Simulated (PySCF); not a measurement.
```xyz
18

C    -1.4884   -0.1677   -1.1893
C    -0.6026    0.5154   -0.1451
O    -0.3779    1.8674   -0.4858
C    -1.0880    0.3487    1.3112
C     0.0799   -0.6179    1.5659
C     0.6262   -0.2813    0.2157
Si    2.2863   -0.4063   -0.5726
H    -2.4207    0.3839   -1.2921
H    -1.7046   -1.1894   -0.8909
H    -0.9773   -0.1868   -2.1507
H     0.0605    1.8979   -1.3430
H    -1.0025    1.2817    1.8610
H    -2.0899   -0.0578    1.4274
H    -0.2261   -1.6624    1.6709
H     0.7319   -0.3789    2.4083
H     3.1402    0.7653   -0.3203
H     2.9539   -1.6020   -0.0557
H     2.0904   -0.5036   -2.0266
```

Geometry: GFN2-xTB.

Level of theory: PySCF 2.14.0, density-fitted response routines, UKS B3LYP, pcH-1 on C H O Si, non-relativistic, mean-field spin-orbit, GIAO.

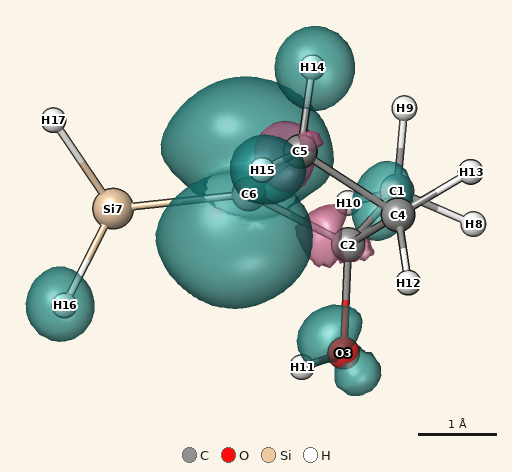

C₅H₁₁OSi (doublet). Isosurfaces of the spin density (α minus β) at +0.02 (teal) and −0.02 e/Å³ (pink), seen from one side.

**Describe the spin distribution.**

The unpaired spin (1 electron) lies mostly on C6 (about 0.6), in electrons by Hirshfeld's partition.

Run time: the PySCF run behind this (18 atoms in its input) took 95 s of wall time on one thread of Arm Neoverse V1, with a peak memory of 0.97 GiB. The host was shared with other jobs.
